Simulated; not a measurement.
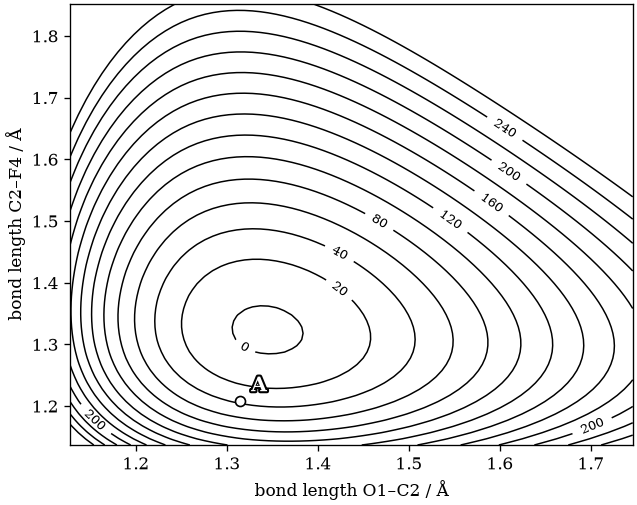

CHF₃O, SMILES OC(F)(F)F. The first coordinate is: bond length O1–C2; the second: bond length C2–F4. Nothing is relaxed (all other coordinates rigid). Grid: 11 × 11 points. Points are written as (first, second). Energies: kJ/mol, counted from the lowest grid point. The calculation used RKS wB97X-V/def2-SVP.

The picture shows contour lines labelled in kJ/mol (none above 260), the point A. Between grid points the surface is interpolated.

Question: Which way does the force act at A, and how strong is it?

Answer: A, at (1.314 Å, 1.208 Å), is not a stationary point. The computed force is 210 kJ/mol for each Å towards larger values of bond length O1–C2 and 740 kJ/mol for each Å towards larger values of bond length C2–F4.

Run time: the run behind this (6 atoms in its input) took 17 min on one thread of Arm Neoverse V1. The host was shared, and the program was a development build.
